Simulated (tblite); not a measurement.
# C6H18I2NiP2S2 (SMILES C[P+](C)(C)[S-]->[Ni]([I])([I])<-[S-][P+](C)(C)C): a chain of runs

Aim: energy and gradient (GFN2-xTB), then energy and gradient (GFN2-xTB), then energy and gradient (GFN2-xTB) of C6H18I2NiP2S2. The setting varied is the electronic temperature. 

Program for the calculation: tblite 0.8.0.

5 further runs of the same task are left out: 5 set aside as unsound or not needed.

**1. The molecule**

C6H18I2NiP2S2: 31 atoms, total charge 0, spin state triplet. SMILES: `C[P+](C)(C)[S-]->[Ni]([I])([I])<-[S-][P+](C)(C)C`. The shape comes from GFN2-xTB, which is rough for such elements, and wasn't checked as a minimum. This is one conformer, not always the lowest.

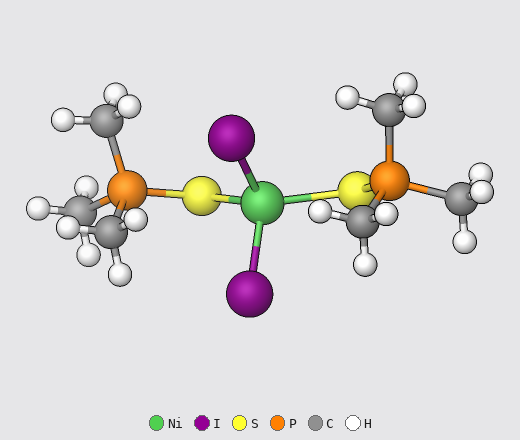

Viewed from a chosen angle; nickel green, iodine purple, sulfur yellow, phosphorus orange, carbon grey, hydrogen white.

**2. Energy and forces at GFN2-xTB (electronic temperature 50 K) (run 1)**

input.xyz

```xyz
31
start geometry
Ni    -0.378670     0.005960    -0.610680
I      0.760210    -0.007430     1.590650
I      1.438500     0.015520    -2.276310
S     -1.527650     2.066350    -0.837550
P     -0.344980     3.477640    -0.112620
C      1.441980     3.339700    -0.456190
C     -0.851350     5.064080    -0.861600
C     -0.515270     3.727520     1.691110
H      1.953520     4.216550    -0.065890
H      1.590950     3.265390    -1.533690
H      1.841560     2.441970     0.015290
H     -0.263230     5.883090    -0.454730
H     -0.705290     5.005220    -1.939430
H     -1.908200     5.230980    -0.658460
H     -0.107070     2.868380     2.222170
H     -1.574520     3.823160     1.929020
H      0.015490     4.627780     1.991910
S     -1.531870    -2.053480    -0.832080
P     -0.341020    -3.475700    -0.142880
C     -0.474880    -3.746890     1.661120
C     -0.868540    -5.051900    -0.899060
C      1.439610    -3.338180    -0.517990
H      0.052960    -4.656750     1.937780
H     -1.529460    -3.835020     1.921360
H     -0.045970    -2.899360     2.194400
H     -0.272390    -5.877250    -0.517380
H     -1.920360    -5.218760    -0.671290
H     -0.749660    -4.979500    -1.979360
H      1.850510    -2.448590    -0.040510
H      1.569240    -3.248350    -1.596850
H      1.955850    -4.222140    -0.150280
```

calc.py

```python
import json
import numpy as np
from tblite.interface import Calculator
from tblite.interface import symbols_to_numbers

symbols = list(map(str, np.loadtxt("input.xyz", skiprows=2, usecols=0, dtype=str, ndmin=1)))
numbers = np.array(symbols_to_numbers(symbols))
positions = np.loadtxt("input.xyz", skiprows=2, usecols=(1, 2, 3), ndmin=2) / 0.52917721

xtb = Calculator("GFN2-xTB", numbers, positions, charge=0, uhf=2)
xtb.set("temperature", 50 * 3.166811563e-6)  # kB T in hartree
result = xtb.singlepoint()

print(f"total energy: {result.get('energy'):.8f} Eh")
eps = np.atleast_2d(result.get("orbital-energies")) * 27.211386
occ = np.atleast_2d(result.get("orbital-occupations"))
filled = occ.sum(axis=0) if eps.shape[0] == 1 else occ[0]
homo = np.nonzero(filled > 0.5)[0].max()
print(f"HOMO {eps[0, homo]:.4f} eV")
if homo + 1 < eps.shape[1]:
    print(f"LUMO {eps[0, homo + 1]:.4f} eV, gap {eps[0, homo + 1] - eps[0, homo]:.4f} eV")
mu = result.get("dipole") * 2.541746
print(f"dipole: {np.linalg.norm(mu):.4f} D, components " + " ".join(f"{c:.4f}" for c in mu))
q = result.get("charges")
g = result.get("gradient")
print("atom     charge      dE/dx        dE/dy        dE/dz   (Eh/bohr)")
for i, s in enumerate(symbols):
    print(f"{s:<2}{i + 1:<3} {q[i]:9.4f} {g[i, 0]:12.7f} {g[i, 1]:12.7f} {g[i, 2]:12.7f}")
print(f"gradient norm {np.linalg.norm(g):.6f} Eh/bohr")
out = {k: np.asarray(result.get(k)).tolist() for k in ("energy", "gradient", "charges", "dipole", "orbital-energies", "orbital-occupations")}
out.update(symbols=symbols, positions=(positions * 0.529177210903).tolist())
json.dump(out, open("results.json", "w"))
```

The run is started by

```
$ python calc.py
```

Standard output:

```text
------------------------------------------------------------
  cycle        total energy    energy error   density error
------------------------------------------------------------
      1     -45.89835917355  -4.6313820E+01   1.9829390E-01
      2     -46.08797678333  -1.8961761E-01   1.4230097E-01
      3     -46.11097653397  -2.2999751E-02   1.0829469E-01
      4     -46.11949228797  -8.5157540E-03   7.4842162E-02
      5     -46.14161315223  -2.2120864E-02   4.0792558E-02
      6     -46.14553800762  -3.9248554E-03   2.8738864E-02
      7     -46.14685794446  -1.3199368E-03   2.5822773E-02
      8     -46.14843585009  -1.5779056E-03   1.7192645E-02
      9     -46.14901726323  -5.8141314E-04   1.3742205E-02
     10     -46.14915746083  -1.4019760E-04   8.9107920E-03
[... 5 lines of this table left out ...]
     16     -46.14928102837  -6.7616554E-08   9.0241289E-05
     17     -46.14928105285  -2.4485203E-08   4.4997758E-05
     18     -46.14928105564  -2.7896689E-09   3.7920931E-05
     19     -46.14928105967  -4.0295873E-09   1.9949242E-05
------------------------------------------------------------

 total:                                   0.121 sec
total energy: -46.14928106 Eh
HOMO -9.5886 eV
LUMO -5.2756 eV, gap 4.3130 eV
dipole: 4.5665 D, components -3.9189 -0.0305 2.3440
atom     charge      dE/dx        dE/dy        dE/dz   (Eh/bohr)
Ni1     -0.2790    0.0001720    0.0000827   -0.0001927
I 2     -0.2144    0.0001358    0.0000006    0.0002376
I 3     -0.1829    0.0000007   -0.0000065   -0.0000273
S 4     -0.2218   -0.0001371   -0.0000367   -0.0000668
P 5      0.0960    0.0000237    0.0000445    0.0000637
C 6     -0.1014    0.0000982    0.0000059    0.0000488
C 7     -0.1054   -0.0000055   -0.0000367    0.0000610
C 8     -0.1061    0.0000234   -0.0000042   -0.0000336
H 9      0.0771   -0.0000444   -0.0000744   -0.0000454
H 10     0.0997   -0.0000429   -0.0000011   -0.0000037
[... 17 lines of this table left out ...]
H 28     0.0813    0.0000126    0.0000201    0.0000250
H 29     0.1156    0.0000263   -0.0000392    0.0000079
H 30     0.0997   -0.0000414   -0.0000155   -0.0000476
H 31     0.0771   -0.0000073    0.0000228   -0.0000401
gradient norm 0.000549 Eh/bohr
```

Wall time 0.37 s (1 thread of Intel Xeon at 2.50GHz (Skylake/Cascade Lake), shared host).

**3. Energy and forces at GFN2-xTB (run 2)**

molecule.xyz

```xyz
31

Ni    -0.378670     0.005960    -0.610680
I      0.760210    -0.007430     1.590650
I      1.438500     0.015520    -2.276310
S     -1.527650     2.066350    -0.837550
P     -0.344980     3.477640    -0.112620
C      1.441980     3.339700    -0.456190
C     -0.851350     5.064080    -0.861600
C     -0.515270     3.727520     1.691110
H      1.953520     4.216550    -0.065890
H      1.590950     3.265390    -1.533690
H      1.841560     2.441970     0.015290
H     -0.263230     5.883090    -0.454730
H     -0.705290     5.005220    -1.939430
H     -1.908200     5.230980    -0.658460
H     -0.107070     2.868380     2.222170
H     -1.574520     3.823160     1.929020
H      0.015490     4.627780     1.991910
S     -1.531870    -2.053480    -0.832080
P     -0.341020    -3.475700    -0.142880
C     -0.474880    -3.746890     1.661120
C     -0.868540    -5.051900    -0.899060
C      1.439610    -3.338180    -0.517990
H      0.052960    -4.656750     1.937780
H     -1.529460    -3.835020     1.921360
H     -0.045970    -2.899360     2.194400
H     -0.272390    -5.877250    -0.517380
H     -1.920360    -5.218760    -0.671290
H     -0.749660    -4.979500    -1.979360
H      1.850510    -2.448590    -0.040510
H      1.569240    -3.248350    -1.596850
H      1.955850    -4.222140    -0.150280
```

run.py

```python
import json
import numpy as np
from tblite.interface import Calculator
from tblite.interface import symbols_to_numbers

symbols = list(map(str, np.loadtxt("molecule.xyz", skiprows=2, usecols=0, dtype=str, ndmin=1)))
numbers = np.array(symbols_to_numbers(symbols))
positions = np.loadtxt("molecule.xyz", skiprows=2, usecols=(1, 2, 3), ndmin=2) / 0.5291772

tb = Calculator("GFN2-xTB", numbers, positions, charge=0, uhf=2)
tb.set("temperature", 300 * 3.166811563e-6)  # kB T in hartree
sp = tb.singlepoint()

print(f"Energy: {sp.get('energy'):.8f} Eh")
eps = np.atleast_2d(sp.get("orbital-energies")) * 27.211386
occ = np.atleast_2d(sp.get("orbital-occupations"))
filled = occ.sum(axis=0) if eps.shape[0] == 1 else occ[0]
homo = np.nonzero(filled > 0.5)[0].max()
print(f"HOMO {eps[0, homo]:.4f} eV")
if homo + 1 < eps.shape[1]:
    print(f"LUMO {eps[0, homo + 1]:.4f} eV, gap {eps[0, homo + 1] - eps[0, homo]:.4f} eV")
mu = sp.get("dipole") * 2.541746
print(f"Dipole moment: {np.linalg.norm(mu):.4f} D, components " + " ".join(f"{c:.4f}" for c in mu))
q = sp.get("charges")
g = sp.get("gradient")
print("atom     charge      dE/dx        dE/dy        dE/dz   (Eh/bohr)")
for i, s in enumerate(symbols):
    print(f"{s:<2}{i + 1:<3} {q[i]:9.4f} {g[i, 0]:12.7f} {g[i, 1]:12.7f} {g[i, 2]:12.7f}")
print(f"gradient norm {np.linalg.norm(g):.6f} Eh/bohr")
out = {k: np.asarray(sp.get(k)).tolist() for k in ("energy", "gradient", "charges", "dipole", "orbital-energies", "orbital-occupations")}
out.update(symbols=symbols, positions=(positions * 0.529177210903).tolist())
json.dump(out, open("results.json", "w"))
```

The run is started by

```
$ python run.py
```

Standard output:

```text
------------------------------------------------------------
  cycle        total energy    energy error   density error
------------------------------------------------------------
      1     -45.90437828075  -4.6319839E+01   1.9735701E-01
      2     -46.08823851295  -1.8386023E-01   1.4085294E-01
      3     -46.10781687112  -1.9578358E-02   1.0603122E-01
      4     -46.11725555596  -9.4386848E-03   7.4045157E-02
      5     -46.14128382037  -2.4028264E-02   4.0720929E-02
      6     -46.14571271434  -4.4288940E-03   2.8277971E-02
      7     -46.14688336031  -1.1706460E-03   2.5561509E-02
      8     -46.14858742150  -1.7040612E-03   1.6653271E-02
      9     -46.14915137359  -5.6395209E-04   1.2678924E-02
     10     -46.14931793380  -1.6656021E-04   7.3962225E-03
[... 5 lines of this table left out ...]
     16     -46.14936318593  -4.8659395E-08   9.0937101E-05
     17     -46.14936320532  -1.9381410E-08   5.9740856E-05
     18     -46.14936321312  -7.8028108E-09   3.6177308E-05
     19     -46.14936321719  -4.0685038E-09   1.8100090E-05
------------------------------------------------------------

 total:                                   0.123 sec
Energy: -46.14936322 Eh
HOMO -9.5885 eV
LUMO -5.2757 eV, gap 4.3128 eV
Dipole moment: 4.5383 D, components -3.8976 -0.0295 2.3245
atom     charge      dE/dx        dE/dy        dE/dz   (Eh/bohr)
Ni1     -0.2792    0.0000084    0.0000751   -0.0000391
I 2     -0.2149    0.0000044   -0.0000006   -0.0000125
I 3     -0.1824   -0.0000121   -0.0000032    0.0000141
S 4     -0.2217    0.0000451    0.0000002   -0.0000054
P 5      0.0961    0.0000270    0.0000706    0.0000246
C 6     -0.1013    0.0000856   -0.0000063    0.0000469
C 7     -0.1054    0.0000068   -0.0000169    0.0000748
C 8     -0.1061    0.0000156   -0.0000126   -0.0000307
H 9      0.0771   -0.0000531   -0.0000709   -0.0000444
H 10     0.0995   -0.0000464   -0.0000081   -0.0000004
[... 17 lines of this table left out ...]
H 28     0.0814    0.0000148    0.0000211    0.0000258
H 29     0.1155    0.0000189   -0.0000314   -0.0000014
H 30     0.0995   -0.0000445   -0.0000085   -0.0000442
H 31     0.0770   -0.0000158    0.0000194   -0.0000390
gradient norm 0.000348 Eh/bohr
```

It took 0.33 s on 1 thread of Intel Xeon at 2.50GHz (Skylake/Cascade Lake), shared host.

**4. Energy and forces at GFN2-xTB (electronic temperature 1000 K) (run 3)**

input.xyz: that of step 2 with these lines changed.

```diff
@@ -1,3 +1,3 @@
 31
-start geometry
+NiI2(SPMe3)2
 Ni    -0.378670     0.005960    -0.610680
```

calc.py

```python
"""GFN2-xTB energy and gradient"""
import json
import numpy as np
from tblite.interface import Calculator
from tblite.interface import symbols_to_numbers

symbols = list(map(str, np.loadtxt("input.xyz", skiprows=2, usecols=0, dtype=str, ndmin=1)))
numbers = np.array(symbols_to_numbers(symbols))
positions = np.loadtxt("input.xyz", skiprows=2, usecols=(1, 2, 3), ndmin=2) / 0.5291772

tb = Calculator("GFN2-xTB", numbers, positions, charge=0, uhf=2)
tb.set("temperature", 1000 * 3.166811563e-6)
sp = tb.singlepoint()

print(f"total energy: {sp.get('energy') * 2625.4996:.8f} kJ/mol")
eps = np.atleast_2d(sp.get("orbital-energies")) * 27.211386
occ = np.atleast_2d(sp.get("orbital-occupations"))
filled = occ.sum(axis=0) if eps.shape[0] == 1 else occ[0]
homo = np.nonzero(filled > 0.5)[0].max()
print("  MO   occupation   energy/eV")
for i in range(max(0, homo - 4), min(eps.shape[1], homo + 5)):
    print(f"{i + 1:4d} {filled[i]:10.4f} {eps[0, i]:12.4f}")
mu = sp.get("dipole") * 2.541746
print(f"Dipole moment: {np.linalg.norm(mu):.4f} D, components " + " ".join(f"{c:.4f}" for c in mu))
q = sp.get("charges")
g = sp.get("gradient")
print("atom     charge      dE/dx        dE/dy        dE/dz   (Eh/bohr)")
for i, s in enumerate(symbols):
    print(f"{s:<2}{i + 1:<3} {q[i]:9.4f} {g[i, 0]:12.7f} {g[i, 1]:12.7f} {g[i, 2]:12.7f}")
print(f"gradient norm {np.linalg.norm(g):.6f} Eh/bohr")
out = {k: np.asarray(sp.get(k)).tolist() for k in ("energy", "gradient", "charges", "dipole", "orbital-energies", "orbital-occupations")}
out.update(symbols=symbols, positions=(positions * 0.529177210903).tolist())
json.dump(out, open("results.json", "w"))
```

The run is started by

```
$ python calc.py
```

Standard output:

```text
------------------------------------------------------------
  cycle        total energy    energy error   density error
------------------------------------------------------------
      1     -45.91242856812  -4.6327890E+01   1.9599483E-01
      2     -46.08801261789  -1.7558405E-01   1.4112921E-01
      3     -46.09754020481  -9.5275869E-03   1.0253921E-01
      4     -46.10802057213  -1.0480367E-02   7.7815481E-02
      5     -46.14082875009  -3.2808178E-02   4.3039852E-02
      6     -46.14768759272  -6.8588426E-03   3.0519340E-02
      7     -46.14971150500  -2.0239123E-03   2.5671424E-02
      8     -46.15159906813  -1.8875631E-03   1.6020221E-02
      9     -46.15206665478  -4.6758665E-04   1.0666283E-02
     10     -46.15217975017  -1.1309539E-04   6.0415037E-03
[... 6 lines of this table left out ...]
     17     -46.15221121632  -5.5086744E-09   3.8090695E-05
     18     -46.15221122110  -4.7830326E-09   2.9675156E-05
     19     -46.15221122141  -3.0874503E-10   2.2238186E-05
     20     -46.15221122431  -2.9051392E-09   8.3665762E-06
------------------------------------------------------------

 total:                                   0.131 sec
total energy: -121172.61210855 kJ/mol
  MO   occupation   energy/eV
  41     1.9692     -10.0286
  42     1.9595     -10.0043
  43     1.6696      -9.7924
  44     1.2332      -9.6290
  45     1.1740      -9.5973
  46     0.0000      -5.2829
  47     0.0000      -5.2297
  48     0.0000      -4.2846
  49     0.0000      -4.2045
Dipole moment: 4.3976 D, components -3.7808 -0.0259 2.2458
atom     charge      dE/dx        dE/dy        dE/dz   (Eh/bohr)
Ni1     -0.2789   -0.0006426    0.0000445    0.0004743
I 2     -0.2188   -0.0006635   -0.0000123   -0.0020664
I 3     -0.1815   -0.0008643    0.0000196    0.0013310
S 4     -0.2208    0.0013553    0.0001734    0.0003242
P 5      0.0966    0.0000049    0.0001902   -0.0002404
C 6     -0.1009    0.0000245   -0.0000774    0.0000374
C 7     -0.1054    0.0001080    0.0001516    0.0001748
C 8     -0.1062   -0.0000270   -0.0000535   -0.0000095
H 9      0.0770   -0.0001114   -0.0000451   -0.0000350
H 10     0.0987   -0.0000802   -0.0000506    0.0000320
[... 17 lines of this table left out ...]
H 28     0.0815    0.0000281    0.0000283    0.0000324
H 29     0.1148   -0.0000505    0.0000249   -0.0000645
H 30     0.0987   -0.0000758    0.0000333   -0.0000103
H 31     0.0769   -0.0000730   -0.0000055   -0.0000295
gradient norm 0.003517 Eh/bohr
```

Run time: 0.35 s. Hardware: 1 thread of Intel Xeon at 2.50GHz (Skylake/Cascade Lake), shared host.

**5. Summary of results**

| quantity | value |
| --- | --- |
| run 1, GFN2-xTB: total energy | -46.14928 Eh |
| run 1, GFN2-xTB: dipole moment | 4.57 D |
| run 1, GFN2-xTB: HOMO energy (as the program lists it) | -9.59 eV |
| run 1, GFN2-xTB: LUMO energy (as the program lists it) | -5.28 eV |
| run 1, GFN2-xTB: largest force on an atom | 0.014 eV/Å |
| run 2, GFN2-xTB: total energy | -46.14936 Eh |
| run 2, GFN2-xTB: dipole moment | 4.54 D |
| run 2, GFN2-xTB: largest force on an atom | 0.006 eV/Å |
| run 3, GFN2-xTB: total energy | -46.15221 Eh |
| run 3, GFN2-xTB: dipole moment | 4.40 D |
| run 3, GFN2-xTB: HOMO energy (as the program lists it) | -9.60 eV |
| run 3, GFN2-xTB: largest force on an atom | 0.112 eV/Å |
